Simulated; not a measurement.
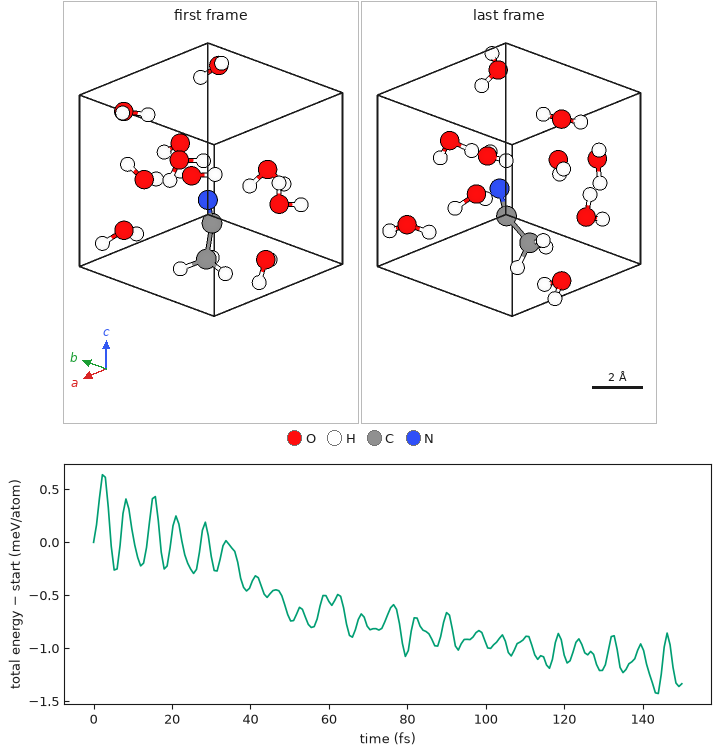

First-principles dynamics of a periodic cell with 10 H2O + 1 CH3CN at 0.863 g/cm³, 150 fs long. It starts from the last geometry of an earlier run, with fresh velocities. Style: ball-and-stick. Shown: the simulation cell, from a free direction.

These are results of DFT PBEsol, scalar-relativistic, plane waves, PAW, not measurements. Settings: plane-wave cutoff 420 eV; k-point mesh 1 × 1 × 1; Fermi-Dirac smearing 0.02 eV; constant energy (NVE); velocities drawn for 1000 K; time step 0.75 fs; H given the mass 2.014 u.

### Is this trajectory numerically sound?

The total energy stays between −1.4 and 0.64 meV per atom of its start. A straight-line fit has a slope that amounts to −1.4 meV per atom over 150 fs (1.2 % of the mean kinetic energy), and the ripple about it is 1.9 % of the kinetic energy's fluctuation. With a drift under 2 % and a ripple under 7 %, the integration is accurate. The self-consistency threshold is loose, so the forces are noisy. The mean temperature in the second half is 940 K (standard deviation 61 K). The potential energy in the second half lies on average 6.5 meV per atom above the first frame.

Limits of the set-up: masses were changed (H 2.014 u), which shifts the vibrations; the periodic images lie only 7.5 Å apart, so the values are limited by the cell's size.

Cost: 4.5 min on 1 thread of Arm Neoverse V2 (shared host), peak memory 0.45 GiB.
